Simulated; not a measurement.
# Relaxation around a Li vacancy in Li₂O

A Li vacancy in Li₂O, a crystal with space group Fm3̄m: neutral, in a supercell of 95 atoms whose total spin moment was set to 1 μB. The atoms were relaxed with PBE.

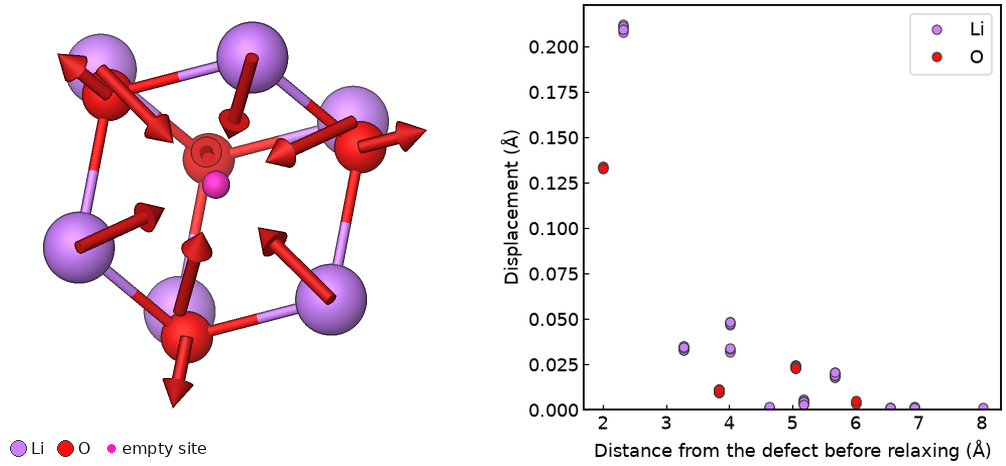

Left: the surroundings of the defect before relaxing, with arrows 7 times as long as the displacements. Right: how far each atom moves.

The nearest neighbours of the empty site are four O. Their distance from it grows from 2.00 to 2.14 Å on average. Six Li from farther out come as near as that, 2.10–2.11 Å away. The largest displacement is 0.21 Å; beyond 4.6 Å, half the shortest distance between a defect and its periodic image, no atom moves by more than 0.03 Å.

The run (relaxation of atoms, PBE, spin-polarised, Li63O32, 95 atoms, k-mesh 1×1×1, cutoff 420 eV) took 63 s on 4 threads of Arm Neoverse V2, shared host.
